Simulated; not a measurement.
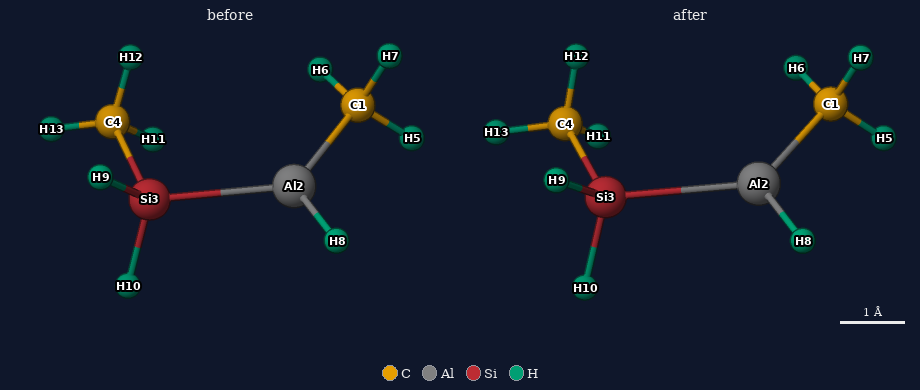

The structure of C2H9AlSi (coarse preliminary run) before (left) and after (right) a relaxation, at one scale.

The picture is a ball-and-stick view, seen from a free direction.

The start comes from a force field.

Level of theory: RKS PBE-D4/def2-SVP. Settings: force threshold 0.03 eV/Å; at most 200 steps.

Q: What changed between the two?

A: Over 6 geometry steps the energy falls by 0.601 eV. The largest force component goes from 6.3 to 0.021 eV/Å. The forces were under the threshold at step 3 (counted from 0), but the run went on from there. H6 moves most after the best rigid fit: 0.25 Å. By element the largest moves are H 0.25 Å, C 0.21 Å, Si 0.09 Å, Al 0.08 Å. Near-neighbour distances that change, for instance: Al2–Si3 2.328 → 2.468 Å, C4–H13 0.992 → 1.109 Å, C4–H11 1.181 → 1.109 Å, Si3–H9 1.449 → 1.515 Å. Bond angles that change, for instance: H12–C4–H13 114.4° → 108.1°, Si3–C4–H11 104.7° → 110.8°, H9–Si3–H10 110.2° → 105.1°. The run took 9 s on 4 threads of Arm Neoverse V1, on a shared host.
